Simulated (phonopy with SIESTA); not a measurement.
# Vibrational modes of NbTe₂

A single layer of NbTe₂ with a hexagonal cell, 3.8 Å from its lowest to its highest nuclei; a = 3.511 Å in the plane. The arrows show how the atoms move in one of the vibrations at the zone centre; half a period later all arrows turn round. Modes computed with LDA in SIESTA and phonopy from the forces in 1 × 1 × 1 supercells with displaced atoms (15 × 15 × 1 k-points for the unit cell).

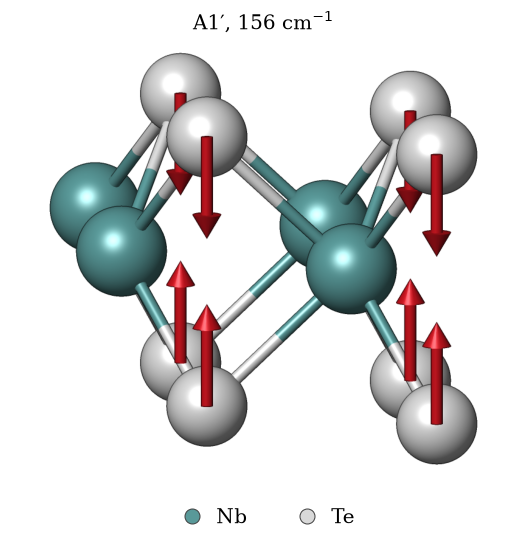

The A1′ mode at 156 cm⁻¹: the Nb atom stays at rest and the Te atoms move.

Measured cost: 3.4 min on 2 threads of Arm Neoverse N1, shared host (SIESTA, forces on displaced supercells, LDA, NbTe2, 3 atoms, k-mesh 15×15×1, basis DZP, supercell 1×1×1).
